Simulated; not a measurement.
# Heat capacity of SrO from its phonons

SrO in the cubic space group F4̄3m; a = 5.539 Å. The phonons behind the curve were computed with PBEsol by density-functional perturbation theory on 4 × 4 × 4 wavevectors (a plane-wave cutoff of 420 eV and 8 × 8 × 8 k-points), at the computed lattice constants.

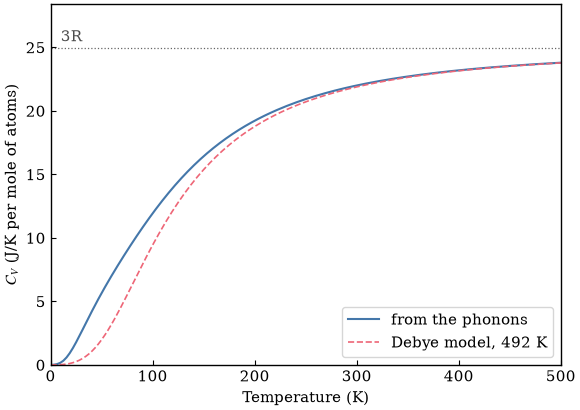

At 300 K the heat capacity is 22.0 J/K per mole of atoms, 88 % of the classical 3R = 24.9. Half of 3R is reached at 105 K and 90 % at 329 K. The highest phonon frequency is 468 cm⁻¹, which corresponds to 674 K: far below that temperature the stiffest modes are hardly excited. The dashed line is a Debye model with 492 K, taken from the second moment of the spectrum. It departs most near 59 K, where it is 3.8 J/K lower than the sum over the computed modes. The calculation is harmonic and at constant volume, so a measured heat capacity at constant pressure lies somewhat higher at high temperature.

This is a hypothetical crystal: its structure was drawn up for calculations, not measured.

Run time: 30 s on 4 threads of AMD EPYC 9R14 (Zen 4), shared host (DFPT phonons, PBEsol, SrO, 2 atoms, k-mesh 8×8×8, cutoff 420 eV, q-mesh 4×4×4).
